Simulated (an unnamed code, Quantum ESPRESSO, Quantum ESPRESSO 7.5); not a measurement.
**Evanescent states of PbF2, fluorite type, lattice constant set to 5.909 Å**

Wanted: the complex band structure of PbF2, fluorite type, lattice constant set to 5.909 Å, as for a tunnel barrier.

Calculated with Quantum ESPRESSO 7.5; plane-wave DFT, LDA, GBRV ultrasoft pseudopotentials (cross-check by the unnamed code with PAW datasets).

## Step 1: Set-up

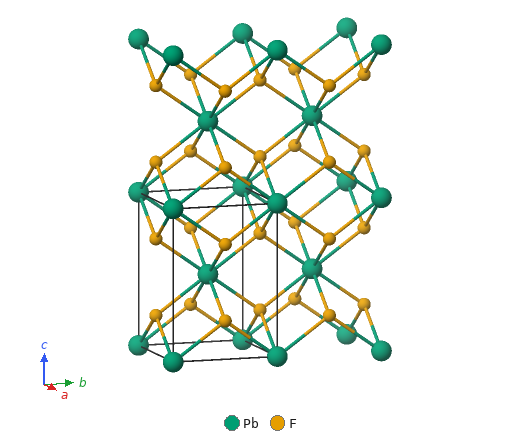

The starting structure, seen from the side, with the c axis up (lead teal, fluorine orange). 1×2×2 cells are drawn. Some periodic images of atoms are drawn too.

## Step 2: Ground state

pwcond needs a cell whose third axis lies along the current and stands perpendicular to the other two.

Input file scf.in:

```
&control
  prefix = 'scf'
  outdir = './out'
  pseudo_dir = './pseudo'
  calculation = 'scf'
  tprnfor = .true.
/
&system
  ibrav = 0
  nat = 6
  ntyp = 2
  ecutwfc = 40
  ecutrho = 200
  occupations = 'fixed'
  nbnd = 32
/
&electrons
  conv_thr = 1e-09
  mixing_beta = 0.6
  electron_maxstep = 120
/
ATOMIC_SPECIES
  Pb  207.2000  pb_lda_v1.uspp.F.UPF
  F   18.9984  f_lda_v1.4.uspp.F.UPF
CELL_PARAMETERS angstrom
  4.17829397003131 0.00000000000000 0.00000000000000
  0.00000000000000 4.17829397003131 0.00000000000000
  0.00000000000000 0.00000000000000 5.90900000000000
ATOMIC_POSITIONS crystal
  Pb  0.000000000000 0.000000000000 0.000000000000
  F   0.500000000000 0.000000000000 0.250000000000
  F   0.000000000000 0.500000000000 0.250000000000
  Pb  0.500000000000 0.500000000000 0.500000000000
  F   0.500000000000 0.000000000000 0.750000000000
  F   0.000000000000 0.500000000000 0.750000000000
K_POINTS automatic
  6 6 6 0 0 0
```

Command:

```console
$ OMP_NUM_THREADS=1 mpirun -n 2 pw.x -nk 2 -in scf.in > scf.out
```

What it wrote:

```text
Program PWSCF v.7.5 starts
[citation notice left out]

     Parallel version (MPI & OpenMP), running on       2 processor cores
     Number of MPI processes:                 2
     Threads/MPI process:                     1

     MPI processes distributed on     1 nodes
[...]
Current dimensions of program PWSCF are:
     Max number of different atomic species (ntypx) = 10
     Max number of k-points (npk) =  40000
     Max angular momentum in pseudopotentials (lmaxx) =  4
     Found identity + ( -0.5000 -0.5000 -0.5000) symmetry
     This is a supercell, fractional translations are disabled
     Message from routine setup:
     using ibrav=0 with symmetry is DISCOURAGED, use correct ibrav instead

     K-points division:     npool     =       2
     Subspace diagonalization in iterative solution of the eigenvalue problem:
     a serial algorithm will be used

     G-vector sticks info
     --------------------
     sticks:   dense  smooth     PW     G-vecs:    dense   smooth      PW
     Sum         989     793    241                33199    23789    3953

     Using Slab Decomposition

     bravais-lattice index     =            0
     lattice parameter (alat)  =       7.8958  a.u.
     unit-cell volume          =     696.1592 (a.u.)^3
     number of atoms/cell      =            6
     number of atomic types    =            2
     number of electrons       =        56.00
     number of Kohn-Sham states=           32
     kinetic-energy cutoff     =      40.0000  Ry
     charge density cutoff     =     200.0000  Ry
     scf convergence threshold =      1.0E-09
     mixing beta               =       0.6000
     number of iterations used =            8  plain     mixing
     Exchange-correlation=  SLA  PZ   NOGX NOGC
                           (   1   1   0   0   0   0   0)

     celldm(1)=   7.895831  celldm(2)=   0.000000  celldm(3)=   0.000000
     celldm(4)=   0.000000  celldm(5)=   0.000000  celldm(6)=   0.000000

     crystal axes: (cart. coord. in units of alat)
               a(1) = (   1.000000   0.000000   0.000000 )
               a(2) = (   0.000000   1.000000   0.000000 )
               a(3) = (   0.000000   0.000000   1.414214 )

     reciprocal axes: (cart. coord. in units 2 pi/alat)
               b(1) = (  1.000000  0.000000  0.000000 )
               b(2) = (  0.000000  1.000000  0.000000 )
               b(3) = (  0.000000  0.000000  0.707107 )

     PseudoPot. # 1 for Pb read from file:
     ./pseudo/pb_lda_v1.uspp.F.UPF
     Pseudo is Ultrasoft + core correction, Zval = 14.0
     Generated by new atomic code, or converted to UPF format
     Using radial grid of  899 points,  6 beta functions with:
                l(1) =   0
                l(2) =   0
                l(3) =   1
                l(4) =   1
                l(5) =   2
                l(6) =   2
     Q(r) pseudized with  6 coefficients,  rinner =    1.000   1.000   1.000
                                                       1.000   1.000

     PseudoPot. # 2 for F  read from file:
     ./pseudo/f_lda_v1.4.uspp.F.UPF
     Pseudo is Ultrasoft, Zval =  7.0
     Generated by new atomic code, or converted to UPF format
     Using radial grid of  799 points,  4 beta functions with:
                l(1) =   0
                l(2) =   0
                l(3) =   1
                l(4) =   1
     Q(r) pseudized with  8 coefficients,  rinner =    0.950   0.950   0.950

     atomic species   valence    mass     pseudopotential
     Pb               14.00   207.20000     Pb( 1.00)
     F                 7.00    18.99840     F ( 1.00)

     16 Sym. Ops., with inversion, found

   Cartesian axes

     site n.     atom                  positions (alat units)
         1        Pb     tau(   1) = (   0.0000000   0.0000000   0.0000000  )
         2        F      tau(   2) = (   0.5000000   0.0000000   0.3535534  )
         3        F      tau(   3) = (   0.0000000   0.5000000   0.3535534  )
         4        Pb     tau(   4) = (   0.5000000   0.5000000   0.7071068  )
         5        F      tau(   5) = (   0.5000000   0.0000000   1.0606602  )
         6        F      tau(   6) = (   0.0000000   0.5000000   1.0606602  )

     number of k points=    40
                       cart. coord. in units 2pi/alat
        k(    1) = (   0.0000000   0.0000000   0.0000000), wk =   0.0092593
        k(    2) = (   0.0000000   0.0000000   0.1178511), wk =   0.0185185
        k(    3) = (   0.0000000   0.0000000   0.2357023), wk =   0.0185185
        k(    4) = (   0.0000000   0.0000000  -0.3535534), wk =   0.0092593
        k(    5) = (   0.0000000   0.1666667   0.0000000), wk =   0.0370370
        k(    6) = (   0.0000000   0.1666667   0.1178511), wk =   0.0740741
        k(    7) = (   0.0000000   0.1666667   0.2357023), wk =   0.0740741
        k(    8) = (   0.0000000   0.1666667  -0.3535534), wk =   0.0370370
        k(    9) = (   0.0000000   0.3333333   0.0000000), wk =   0.0370370
        k(   10) = (   0.0000000   0.3333333   0.1178511), wk =   0.0740741
[...]
k(   40) = (  -0.5000000  -0.5000000  -0.3535534), wk =   0.0092593

     Dense  grid:    33199 G-vectors     FFT dimensions: (  36,  36,  54)

     Smooth grid:    23789 G-vectors     FFT dimensions: (  32,  32,  45)

     Estimated max dynamical RAM per process >     105.32 MB

     Estimated total dynamical RAM >     202.53 MB

     Check: negative core charge=   -0.000010

     Initial potential from superposition of free atoms

     starting charge      55.9964, renormalised to      56.0000

     negative rho (up, down):  2.831E-02 0.000E+00
     Starting wfcs are   34 randomized atomic wfcs

     total cpu time spent up to now is        1.3 secs

     per-process dynamical memory:    58.6 Mb

     Self-consistent Calculation

     iteration #  1     ecut=    40.00 Ry     beta= 0.60
     Davidson diagonalization with overlap
     ethr =  1.00E-02,  avg # of iterations =  2.0

     negative rho (up, down):  2.588E-02 0.000E+00

     total cpu time spent up to now is        2.4 secs

     total energy              =    -522.27614137 Ry
     estimated scf accuracy    <       0.89913924 Ry

     iteration #  2     ecut=    40.00 Ry     beta= 0.60
[...]
negative rho (up, down):  2.642E-02 0.000E+00

[...]
total energy              =    -522.51080155 Ry
     estimated scf accuracy    <       0.84753454 Ry

     iteration #  3     ecut=    40.00 Ry     beta= 0.60
[...]
negative rho (up, down):  2.584E-02 0.000E+00

[...]
total energy              =    -522.67140430 Ry
     estimated scf accuracy    <       0.00622753 Ry

     iteration #  4     ecut=    40.00 Ry     beta= 0.60
[...]
negative rho (up, down):  2.590E-02 0.000E+00

[...]
total energy              =    -522.67265422 Ry
     estimated scf accuracy    <       0.00134908 Ry

     iteration #  5     ecut=    40.00 Ry     beta= 0.60
[...]
negative rho (up, down):  2.590E-02 0.000E+00

[...]
total energy              =    -522.67269448 Ry
     estimated scf accuracy    <       0.00016779 Ry

     iteration #  6     ecut=    40.00 Ry     beta= 0.60
[...]
negative rho (up, down):  2.599E-02 0.000E+00

[...]
total energy              =    -522.67279097 Ry
     estimated scf accuracy    <       0.00000584 Ry

     iteration #  7     ecut=    40.00 Ry     beta= 0.60
[...]
negative rho (up, down):  2.610E-02 0.000E+00

[...]
total energy              =    -522.67279672 Ry
     estimated scf accuracy    <       0.00000288 Ry

     iteration #  8     ecut=    40.00 Ry     beta= 0.60
[...]
negative rho (up, down):  2.612E-02 0.000E+00

[...]
total energy              =    -522.67279704 Ry
     estimated scf accuracy    <       0.00000011 Ry

     iteration #  9     ecut=    40.00 Ry     beta= 0.60
[...]
negative rho (up, down):  2.611E-02 0.000E+00

[...]
total energy              =    -522.67279726 Ry
     estimated scf accuracy    <       0.00000004 Ry

     iteration # 10     ecut=    40.00 Ry     beta= 0.60
[...]
negative rho (up, down):  2.611E-02 0.000E+00

[...]
total energy              =    -522.67279726 Ry
     estimated scf accuracy    <          6.6E-09 Ry

     iteration # 11     ecut=    40.00 Ry     beta= 0.60
[...]
negative rho (up, down):  2.611E-02 0.000E+00

[...]
End of self-consistent calculation

          k = 0.0000 0.0000 0.0000 (  2983 PWs)   bands (ev):

   -15.9229 -15.6111 -15.4956 -15.2371  -9.4203  -9.4203  -9.4203  -9.3840
    -9.3429  -9.3429  -9.3230  -9.3230  -9.3164  -9.1587  -1.7432   0.1150
     1.1743   1.1743   2.3211   2.3211   2.3211   2.8231   2.8231   2.8231
     3.2630   3.2685   3.2685   4.6810   9.0916  11.4475  11.4475  11.4475

          k = 0.0000 0.0000 0.1179 (  2947 PWs)   bands (ev):

   -15.9029 -15.6330 -15.4791 -15.2553  -9.4140  -9.4140  -9.4016  -9.3809
    -9.3453  -9.3411  -9.3297  -9.3297  -9.3181  -9.1751  -1.6450  -0.0614
     1.2376   1.2376   2.2121   2.2121   2.3785   2.8767   2.8767   2.9900
     3.1933   3.2455   3.2455   4.5748   9.1264  11.0486  11.5414  11.5414

          k = 0.0000 0.0000 0.2357 (  2942 PWs)   bands (ev):

   -15.8478 -15.6920 -15.4335 -15.3044  -9.3967  -9.3967  -9.3726  -9.3521
    -9.3514  -9.3480  -9.3480  -9.3362  -9.3230  -9.2208  -1.3657  -0.4758
     1.4159   1.4159   1.9647   1.9647   2.5384   2.9802   2.9802   3.0080
     3.1808   3.1808   3.3859   4.2776   9.2986  10.3216  11.7867  11.7867

          k = 0.0000 0.0000-0.3536 (  2982 PWs)   bands (ev):

   -15.7709 -15.7709 -15.3699 -15.3699  -9.3726  -9.3726  -9.3726  -9.3726
    -9.3619  -9.3619  -9.3296  -9.3296  -9.2850  -9.2850  -0.9506  -0.9506
     1.6758   1.6758   1.6758   1.6758   2.7668   2.7668   3.0873   3.0873
     3.0873   3.0873   3.8518   3.8518   9.6966   9.6966  12.0968  12.0968

          k = 0.0000 0.1667 0.0000 (  2948 PWs)   bands (ev):

   -15.8837 -15.5952 -15.5122 -15.2727  -9.4130  -9.4084  -9.3801  -9.3775
    -9.3452  -9.3408  -9.3287  -9.3224  -9.2990  -9.1820  -1.7135  -0.2057
     1.1959   1.2857   2.1673   2.1843   2.3758   2.7149   2.9174   2.9879
     3.1950   3.2649   3.2693   4.7549   9.5457  10.8122  11.5954  11.6126

          k = 0.0000 0.1667 0.1179 (  2969 PWs)   bands (ev):

   -15.8652 -15.6156 -15.4966 -15.2895  -9.4089  -9.4089  -9.3756  -9.3590
    -9.3424  -9.3424  -9.3402  -9.3183  -9.3084  -9.1917  -1.6253  -0.3258
     1.2588   1.3444   2.1171   2.2613   2.2613   2.7811   2.7811   2.9523
     3.1708   3.1861   3.4872   4.6880   9.5354  10.6171  11.6779  11.6780

[...]
highest occupied, lowest unoccupied level (ev):     4.8405    9.0916

!    total energy              =    -522.67279726 Ry
     estimated scf accuracy    <          3.2E-10 Ry

     The total energy is the sum of the following terms:
     one-electron contribution =    -163.60064104 Ry
     hartree contribution      =     120.55340381 Ry
     xc contribution           =    -162.76363630 Ry
     ewald contribution        =    -316.86192372 Ry

     convergence has been achieved in  11 iterations

     negative rho (up, down):  2.611E-02 0.000E+00

     Forces acting on atoms (cartesian axes, Ry/au):

     atom    1 type  1   force =     0.00000000    0.00000000    0.00000000
     atom    2 type  2   force =     0.00000000    0.00000000   -0.00000019
     atom    3 type  2   force =     0.00000000    0.00000000   -0.00000019
     atom    4 type  1   force =     0.00000000    0.00000000    0.00000000
     atom    5 type  2   force =     0.00000000    0.00000000    0.00000019
     atom    6 type  2   force =     0.00000000    0.00000000    0.00000019

     Total force =     0.000000     Total SCF correction =     0.000002
     SCF correction compared to forces is large: reduce conv_thr to get better values

[...]
=------------------------------------------------------------------------------=
   JOB DONE.
=------------------------------------------------------------------------------=
```

Run time: 17 s. Hardware: 2 MPI ranks of AMD EPYC 9R45, shared host; peak memory 0.23 GiB; 34 s of CPU time.

Read from the output:

* free energy: -7111.3257 eV
* valence top, on the run's zero: 4.840 eV
* conduction bottom, on the run's zero: 9.092 eV
* gap by band count: 4.251 eV

The program's own clock; routines nest. Time by routine:

| routine | wall time (s) | calls |
| --- | --- | --- |
| PWSCF | 16.65 | 1 |
| electrons | 15.19 | 1 |
| c_bands | 12.59 | 11 |
| cegterg | 11.69 | 220 |
| h_psi | 7.99 | 1121 |
| fftw | 6.84 | 47340 |
| vloc_psi | 6.43 | 1121 |
| sum_band | 2.05 | 11 |
| init_run | 1.19 | 1 |
| calbec | 1.09 | 1421 |
| h_psi:calbec | 0.79 | 1121 |
| add_vuspsi | 0.72 | 1121 |
| cdiaghg | 0.68 | 1101 |
| s_psi | 0.68 | 1121 |

The run needed 11 iterations to bring the estimated error under 1e-09 Ry.

[end of part 1 of 3]

[Logs are printed without paths, hosts, clocks, repeated set-up lines and the standing remarks that a program may print on its own settings, such as how far it seeks lower states.]

[Hosts, paths, dates, database ids (printed as entryN), source tags and the programs' standing remarks are cut or masked in the printed files.]

[Maps of the electrostatic potential energy from the unnamed code leave out the sawtooth potential of an applied field or a dipole correction, so their vacuum need not be flat; planar profiles and work functions include it.]
